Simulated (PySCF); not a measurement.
## Electronic structure of C4H13ClOSi2 (SMILES C[SiH2]C(C)(C)O[SiH2]Cl) in real space

```yaml
atoms:
  - { symbol: C, position_ang: [-2.3905, 0.8701, 0.9717] }
  - { symbol: Si, position_ang: [-1.1455, -0.5143, 1.3158] }
  - { symbol: C, position_ang: [0.1854, -0.5037, -0.0801] }
  - { symbol: C, position_ang: [-0.4046, -0.6440, -1.4776] }
  - { symbol: C, position_ang: [1.2650, -1.5546, 0.1350] }
  - { symbol: O, position_ang: [0.7451, 0.8015, 0.0641] }
  - { symbol: Si, position_ang: [1.9876, 1.5736, -0.5953] }
  - { symbol: Cl, position_ang: [1.8040, 3.4052, 0.2023] }
  - { symbol: H, position_ang: [-2.9989, 0.6569, 0.0970] }
  - { symbol: H, position_ang: [-1.8802, 1.8142, 0.8019] }
  - { symbol: H, position_ang: [-3.0633, 1.0038, 1.8129] }
  - { symbol: H, position_ang: [-0.4377, -0.2881, 2.5781] }
  - { symbol: H, position_ang: [-1.7984, -1.8315, 1.3241] }
  - { symbol: H, position_ang: [-1.0869, 0.1773, -1.6805] }
  - { symbol: H, position_ang: [-0.9473, -1.5820, -1.5608] }
  - { symbol: H, position_ang: [0.3864, -0.6263, -2.2274] }
  - { symbol: H, position_ang: [2.0232, -1.4873, -0.6455] }
  - { symbol: H, position_ang: [0.8245, -2.5477, 0.1143] }
  - { symbol: H, position_ang: [1.7481, -1.4066, 1.0975] }
  - { symbol: H, position_ang: [1.8980, 1.6866, -2.0498] }
  - { symbol: H, position_ang: [3.2771, 1.0140, -0.1983] }
```

Geometry: GFN2-xTB.

Method: PySCF, PBE0/pcSseg-1, SCF density, gas phase, non-relativistic.

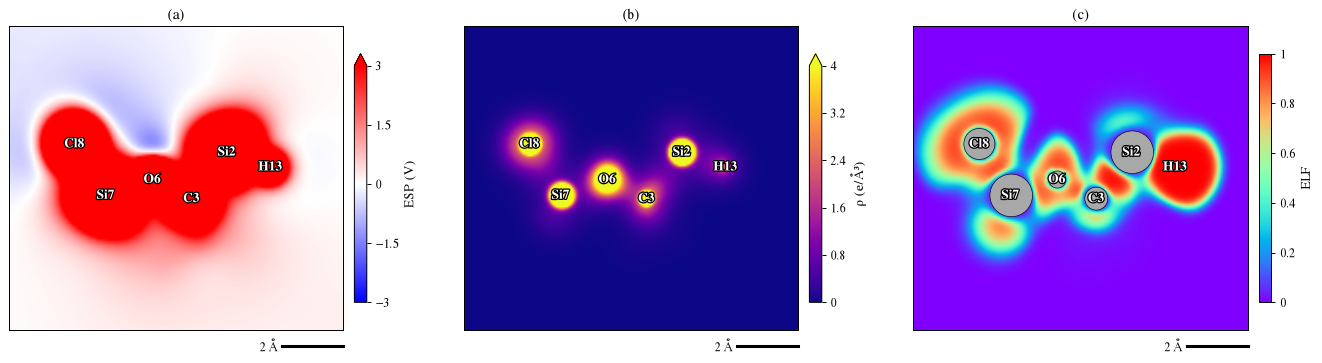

Figure 1. (a) electrostatic potential; (b) total electron density; (c) electron localisation function on the plane of atoms Si2, C3 and O6. Grey discs cover the atomic cores in the ELF map.

### Read the bonding off the picture.

The section cuts through Si, C, O, Cl and H sites.
C–O (1.43 Å): the density is about 1.9 e/Å³ at the midpoint, with its minimum of 1.6 e/Å³ about 0.5 Å from C; the ELF peaks at about 0.85 between the atoms: a polar covalent bond.
Si–O (1.60 Å): ρ is about 1.2 e/Å³ halfway; the ELF peaks at about 0.85 between the atoms; a polar covalent bond.
Si–Cl (2.01 Å): the density is about 0.99 e/Å³ at the midpoint; the ELF peaks at about 0.90 between the atoms: a shared but strongly polarised pair.
Si–H (1.47 Å): ρ is about 0.8 e/Å³ halfway; the ELF climbs to about 1 towards the hydrogen, as it does in any bond to H.
The ELF also peaks beside O6 and Cl8, away from the bonds: lone-pair regions.
In this plane, outside the dense part of the molecule, the potential is most negative (−1.3 V) near O6.

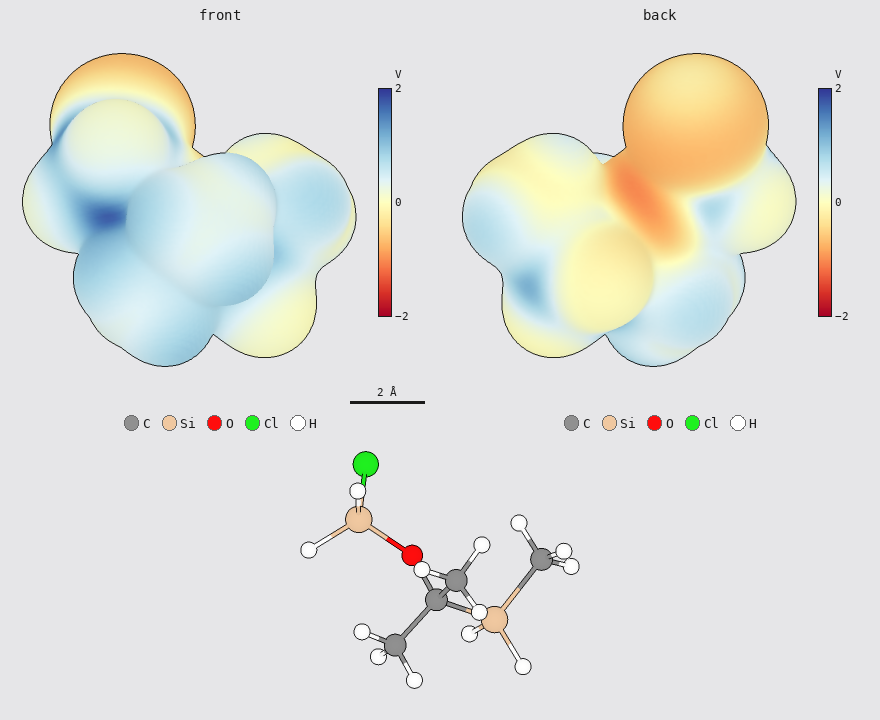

Figure 2. The molecular electrostatic potential painted on the density surface at 0.002 e/bohr³, seen from the front and from behind; red is negative and blue positive. The bare structure is drawn below in the same view.

### Describe the electrostatic potential map.

The most negative region (about −1.0 V) lies over O6 and Cl8, the most positive (about +1.5 V) over Si7.

### How polar is the molecule by this calculation?

Its dipole moment is 2.61 D.

Run time: the PBE0/pcSseg-1 NMR shielding run behind this (21 atoms in its input) took 99 s of wall time on one thread of AMD EPYC 7R43, with a peak memory of 1.1 GiB. The host was shared, so the time is rough.
